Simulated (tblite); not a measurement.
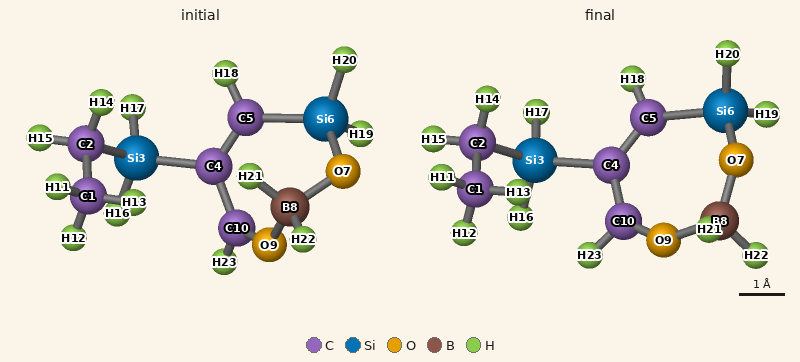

The structure of C5H13BO2Si2 before (left) and after (right) a relaxation, at one scale.

A ball-and-stick model, seen from a free direction.

Level of theory: tblite 0.8.0, GFN2-xTB geometry optimisation, gas phase. 

### What changed between the two?

The largest moves after the best rigid fit, 1.89 Å, are those of H21 and H22. By element the largest moves are H 1.89 Å, B 0.74 Å, C 0.69 Å, O 0.41 Å, Si 0.25 Å. Some distances before and after: Si6–O7 1.737 → 1.577 Å, Si3–C4 1.840 → 1.904 Å, C5–Si6 1.851 → 1.899 Å, C4–C10 1.486 → 1.439 Å. Bond angles that change, for instance: Si6–O7–B8 110.8° → 137.7°, B8–O9–C10 126.9° → 141.8°, C4–C10–O9 123.9° → 134.6°. Among other motions, torsion angles change about O7–B8 by about 90°, B8–O9 by about 80°, C5–Si6 by about 30°. Over 208 geometry steps the energy falls by 99.3 kJ/mol. The run took 9.5 s on 1 thread of Intel(R) Xeon(R) Processor @ 2.50GHz, on a shared host.
